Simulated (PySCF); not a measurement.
## X-ray absorption calculation of C5H7NSi

C5H7NSi, SMILES [SiH3]c1ccccn1, computed with core-valence-separated TDA BHandHLYP/aug-pcX-1 H:pcseg-1 Si:def2-SVPD, K edges, non-relativistic, gas phase (PySCF 2.14.0).

The geometry comes from this level: PBE0-D3(BJ)/def2-SVP. It belongs to a series of runs on one base structure; here: H on Si replaced by 2-pyridyl.

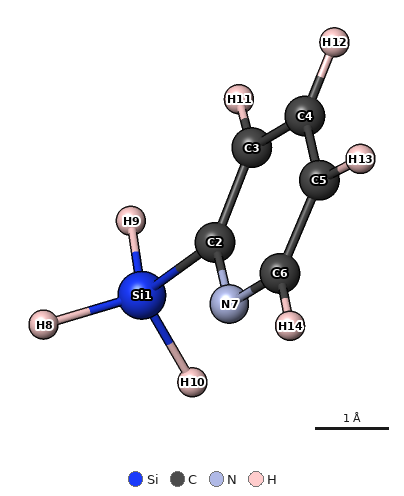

The input geometry (ball-and-stick view, seen at a tilt; atoms are numbered from 1 in the order of the input). Bond lengths as drawn: C–C 1.39 to 1.40 Å, C–H 1.09 to 1.10 Å, C–N 1.33 to 1.34 Å, C–Si 1.89 Å and H–Si 1.49 to 1.50 Å.

Summary

| quantity | value |
| --- | --- |
| outcome | converged |
| total energy | −538.699379 hartree |
| HOMO | −8.48 eV |
| LUMO | −0.21 eV |
| dipole moment | 2.49 D |
| hardware | 1 CPU thread, shared host |
| wall time | 49 s |
| peak memory | 1.1 GiB |

The input
```
{"job": {"kind": "xas", "xc": "BHandHLYP", "basis": {"default": "aug-pcX-1", "H": "pcseg-1", "Si": "def2-SVPD"}}, "charge": 0, "multiplicity": 1}
Si     2.798181    -0.526311    -0.141440
C      0.910998    -0.417536    -0.163941
C      0.197303     0.776425    -0.004994
C     -1.195890     0.742258    -0.038391
C     -1.827976    -0.481892    -0.228297
C     -1.033957    -1.621167    -0.377748
N      0.293024    -1.596075    -0.347448
H      3.294341    -1.067557    -1.440859
H      3.375698     0.837634     0.072838
H      3.244542    -1.425206     0.963313
H      0.728263     1.720060     0.142337
H     -1.778719     1.659011     0.082278
H     -2.916854    -0.560135    -0.261644
H     -1.500502    -2.601760    -0.529150
```

The first line tells a small driver script what to run in PySCF; the rest is the geometry in Å.

Launched with:
```bash
OMP_NUM_THREADS=1 python <driver script> task.json out
```

Log
```
coarse grid: 12456 points
cycle   1  E = -538.5999893792  dE =  1.110e+00  |g| = 3.150e-01  |ddm| = 5.789e+00
cycle   2  E = -538.6199199542  dE = -1.993e-02  |g| = 2.375e-01  |ddm| = 1.147e+00
cycle   3  E = -538.6302237822  dE = -1.030e-02  |g| = 9.418e-02  |ddm| = 5.267e-01
cycle   4  E = -538.6319665481  dE = -1.743e-03  |g| = 2.859e-02  |ddm| = 1.241e-01
cycle   5  E = -538.6321602115  dE = -1.937e-04  |g| = 7.827e-03  |ddm| = 5.197e-02
cycle   6  E = -538.6321773765  dE = -1.716e-05  |g| = 1.593e-03  |ddm| = 1.628e-02
cycle   7  E = -538.6321780847  dE = -7.083e-07  |g| = 6.599e-04  |ddm| = 3.616e-03
final grid: 116568 points
cycle   8  E = -538.6993773537  dE = -6.658e-05  |g| = 2.553e-03  |ddm| = 8.404e-02
cycle   9  E = -538.6993778530  dE = -4.993e-07  |g| = 1.736e-03  |ddm| = 8.990e-03
cycle  10  E = -538.6993786025  dE = -7.495e-07  |g| = 2.939e-04  |ddm| = 3.407e-03
cycle  11  E = -538.6993786212  dE = -1.865e-08  |g| = 1.242e-04  |ddm| = 6.578e-04
cycle  12  E = -538.6993786247  dE = -3.541e-09  |g| = 2.522e-05  |ddm| = 1.900e-04
cycle  13  E = -538.6993786249  dE = -1.919e-10  |g| = 9.205e-06  |ddm| = 6.517e-05
```

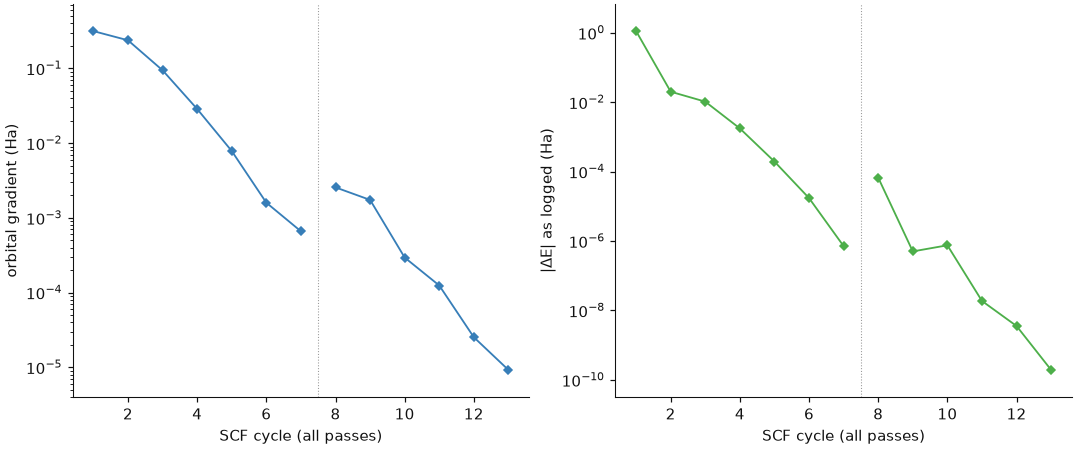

Convergence of the self-consistent field: orbital gradient and size of the energy change against the SCF cycle. The dotted line marks the change from a coarse to the final integration grid. The first 7 cycles use a coarse grid, the final grid takes over at cycle 8, and the field converges after 13 cycles in all.

```
converged SCF energy = -538.6993786249

C K edge
   eV          f      from atoms
  282.784   0.04997   C3
  282.936   0.05272   C4
  282.969   0.00035   C1 C2
  282.987   0.13616   C2 C1
  283.319   0.07162   C5
  284.692   0.00001   C2
  284.885   0.00071   C4
  285.425   0.00020   C3
  285.439   0.00080   C1
  285.509   0.00072   C5
  286.006   0.01636   C4
  286.099   0.01537   C2
  286.219   0.01960   C3
  286.895   0.02134   C1
  286.911   0.01666   C5
  287.392   0.00157   C4
  287.471   0.00254   C2
  287.628   0.00497   C2
  287.662   0.00529   C1 C2
  287.663   0.00190   C4
  287.674   0.00464   C2 C1
  287.712   0.00003   C3
  287.745   0.00504   C4
  287.860   0.00390   C3

N K edge
   eV          f      from atoms
  396.323   0.05980   N6
  399.340   0.00007   N6
  401.205   0.00045   N6
  401.901   0.00163   N6
  401.943   0.00244   N6
  402.263   0.00032   N6
  402.409   0.00042   N6
  402.448   0.00025   N6
```

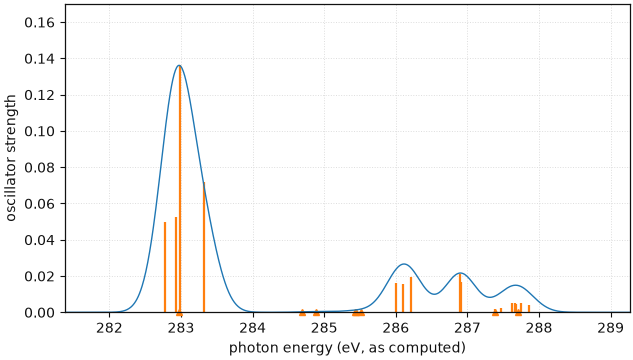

Core excitations at the C K edge, with a Gaussian envelope of 0.5 eV full width. The first lies at 282.78 eV, the strongest at 282.99 eV (f = 0.136).

Hardware used: one thread of Arm Neoverse N1. The machine was shared with other jobs.
